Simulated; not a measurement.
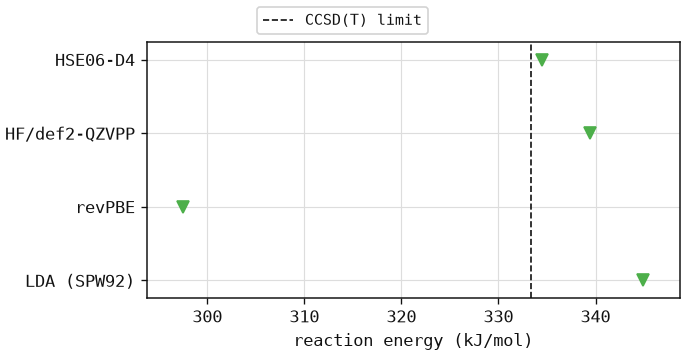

Electronic reaction energy of GaSiH₃OClF ([F][Ga]([Cl])[O][SiH3]) → GaHOClF ([OH][Ga]([F])[Cl]) + SiH₂ ([SiH2]) [singlet] (SMILES in brackets) at several levels (functionals in def2-TZVPP unless a basis is named), isolated molecules at PBE0-D4 triple-zeta geometries, minima by their frequencies, no zero-point or thermal terms. The line is frozen-core CCSD(T) at the basis limit (MP2 extrapolated from triple and quadruple zeta, plus CCSD(T) less MP2 in a smaller set). No dispersion term is added to revPBE. The limit lies 5.7 kJ/mol from CCSD(T)/def2-TZVPP, so the line itself is uncertain by a part of that.

> Which level comes closest to the line (CCSD(T) limit), and which misses most?

Closest HSE06-D4 (334.5 kJ/mol), against 333.3 kJ/mol; farthest revPBE (297.5 kJ/mol).

> Give the values.

| level | kJ/mol | less CCSD(T) limit |
| --- | --- | --- |
| HSE06-D4 | 334.5 | 1.1 |
| HF/def2-QZVPP | 339.4 | 6.1 |
| revPBE | 297.5 | −35.8 |
| LDA (SPW92) | 344.9 | 11.6 |
| CCSD(T) limit | 333.3 | 0.0 |

Known limits of this run: no scalar relativity up to krypton; outer-core shells are correlated without core-valence functions, which makes the correlated values less sure; one conformer of each flexible molecule.
